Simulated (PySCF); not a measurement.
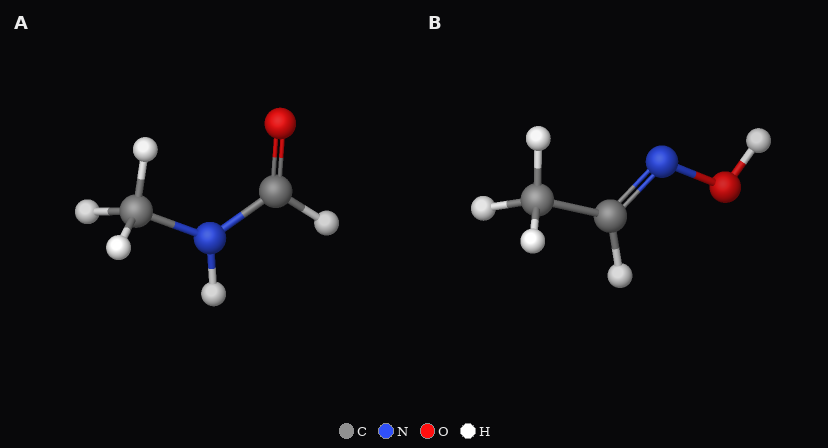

2 stationary structures of one formula. Geometries: PBE0-D3(BJ)/def2-SVP. Electronic energies: PBE0-D3(BJ)/def2-SVP (PySCF 2.14.0), without zero-point energy. No frequency run is at hand to confirm each as a minimum. Each is one conformer, not always the lowest.

### Are they conformers, stereoisomers or constitutional isomers?

They are constitutional isomers of C2H5NO: A `CNC=O`, B `C/C=N/O`.

### Which is lowest in energy, and by how much?

A is lowest; B lies 1.988 eV above it.

Timing: of two timed runs behind this (PBE0-D3(BJ)/def2-SVP geometry optimisation; inputs of 9 atoms), the shorter took 28 s of wall time and the longer 32 s, on one thread (processor not recorded).
